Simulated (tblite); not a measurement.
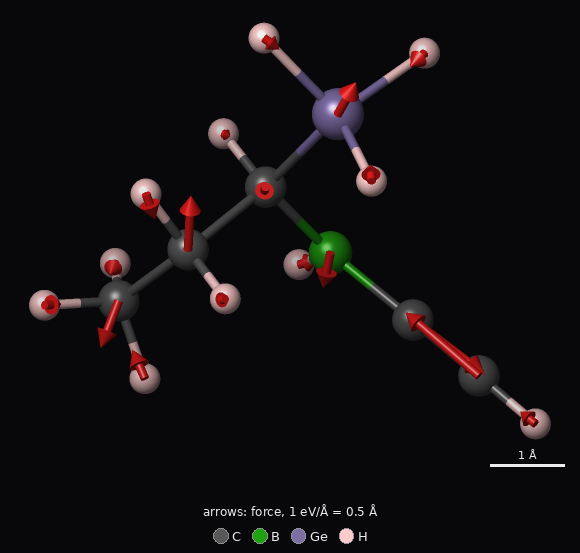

Starting geometry of C$_{5}$H$_{11}$BGe with the computed forces as red arrows. Style: ball-and-stick. Shown at a tilt.

Theory: tblite, GFN2-xTB geometry optimisation, gas phase. 

Is this structure relaxed? If not, where do the atoms go?

It isn't relaxed: the largest force vector, on a C atom, is 2.76 eV/Å. The final displacements have little in common with the starting forces (cosine between the two patterns 0.15). After 148 geometry steps the energy has fallen by 12.8 kcal/mol. The largest move after the best rigid fit is that of an H atom, 1.53 Å. By element the largest moves are H 1.53 Å, C 0.89 Å, B 0.36 Å, Ge 0.33 Å. Near-neighbour distances that change, for instance: C–Ge 1.931 → 2.002 Å, Ge–H 1.552 → 1.504 Å, C–H 1.132 → 1.097 Å, C–C 1.240 → 1.206 Å. Bond angles that change, for instance: B–C–Ge 115.3° → 104.2°, B–C–C 111.2° → 117.6°, C–C–H 104.1° → 110.1°. Among other motions, groups turn about C–C by about 30°. Cost: 1.6 s on 1 thread of Arm Neoverse N1 (shared host).
